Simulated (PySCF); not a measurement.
**YO (charge +1): single-point calculation**

YO, charge +1, multiplicity 3, computed with UKS r2SCAN-D4/def2-TZVPP (PySCF 2.14.0).

The geometry comes from this level: PBE0-D4/def2-TZVPP.

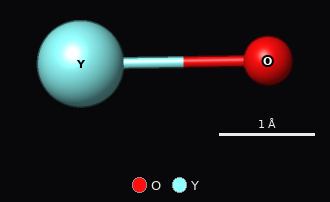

The structure as given in the input (ball-and-stick view, seen at a tilt). Sticks mark near contacts.

## Summary

```json
{"quantity": "outcome", "value": "converged"}
{"quantity": "total energy", "value": "−3081.1425 eV"}
{"quantity": "⟨S²⟩", "value": "2.005"}
{"quantity": "SCF solution under orbital rotations", "value": "stable"}
{"quantity": "hardware", "value": "2 threads of Intel Xeon @ 2.50GHz (Skylake/Cascade Lake), 12 GiB of memory available, shared host"}
{"quantity": "wall time", "value": "77 s (CPU time 2.6 min)"}
{"quantity": "peak memory", "value": "1.3 GiB"}
```

## Input file
```python
import json, numpy as np
from pyscf import gto, scf, dft, mp, cc, lib
mol = gto.M(atom="""
O      0.000000    -0.000001    -0.048920
Y      0.000000     0.000001     1.931543
""", basis='def2-TZVPP', ecp={'Y': 'def2-TZVPP'}, charge=1, spin=2, verbose=3, max_memory=4000)
def mean_field(mol):
    mf = dft.UKS(mol, xc='r2scan')
    mf.grids.level = 4
    mf.disp = "d4"
    mf.conv_tol = 1e-9; mf.chkfile = None; mf.max_cycle = 100
    return mf
last = {}
def solved(mol):
    mf = mean_field(mol); mf.kernel(last.get('dm'))
    if not mf.converged: mf = mf.newton().run(mf.mo_coeff, mf.mo_occ).undo_soscf()
    for _ in range(2 if mol.verbose or not last else 0):   # follow an internal instability downhill
        mo, _, stable, _ = mf.stability(return_status=True)
        if stable: break
        mf.kernel(mf.make_rdm1(mo, mf.mo_occ))
        if not mf.converged: mf = mf.newton().run(mf.mo_coeff, mf.mo_occ).undo_soscf()
    assert mf.converged
    last['dm'] = mf.make_rdm1()
    return mf
out = {}
def energy(mol, gradient=False):
    mf = out['mf'] = solved(mol)
    e = mf.e_tot
    out.update(e=e, ref=mf.e_tot)
    if not gradient: return e
    return e, mf.nuc_grad_method().kernel()
print('Total energy: %.8f Eh' % energy(mol))
mf = out.pop('mf')
out['s2'] = mf.spin_square()[0]
out['dipole'] = mf.dip_moment(unit='Debye').tolist()
out['x'] = mol.atom_coords(unit='angstrom').tolist()
json.dump(out, open('result.json', 'w'))
```

Launch command:
```bash
OMP_NUM_THREADS=2 python input.py
```

## What the program printed
```
WARN: HOMO -0.504176580265118 >= LUMO -0.649575631680679
WARN: HOMO -0.208397340660774 >= LUMO -0.485793807804288
WARN: HOMO -0.319180207455966 >= LUMO -0.358817630905556
WARN: HOMO -0.352398963237665 >= LUMO -0.44355404818771
WARN: HOMO -0.368380092727755 >= LUMO -0.421491880379126
WARN: HOMO -0.368362727499076 >= LUMO -0.423093411806537
WARN: HOMO -0.36735801943156 >= LUMO -0.421109593773682
WARN: HOMO -0.362091551909046 >= LUMO -0.414204833349888
WARN: HOMO -0.360815986549696 >= LUMO -0.415188676905352
WARN: HOMO -0.358712537649772 >= LUMO -0.4126843850309
WARN: HOMO -0.358948164333764 >= LUMO -0.412960363453198
WARN: HOMO -0.3588090481332 >= LUMO -0.412863654146136
WARN: HOMO -0.35882616731887 >= LUMO -0.412872780937676
WARN: HOMO -0.358826656120819 >= LUMO -0.412874461026966
WARN: HOMO -0.358826424516785 >= LUMO -0.412874761227265
converged SCF energy = -113.229899576972  <S^2> = 2.0049404  2S+1 = 3.0032918
<class 'pyscf.dft.uks.UKS'> wavefunction is stable in the internal stability analysis
Total energy: -113.22989958 Eh
WARN: System has nonzero charge 1; the dipole moment is origin-dependent.
Location of origin: [0. 0. 0.]
Dipole moment(X, Y, Z, Debye): -0.00000,  0.00001, 12.56585
```
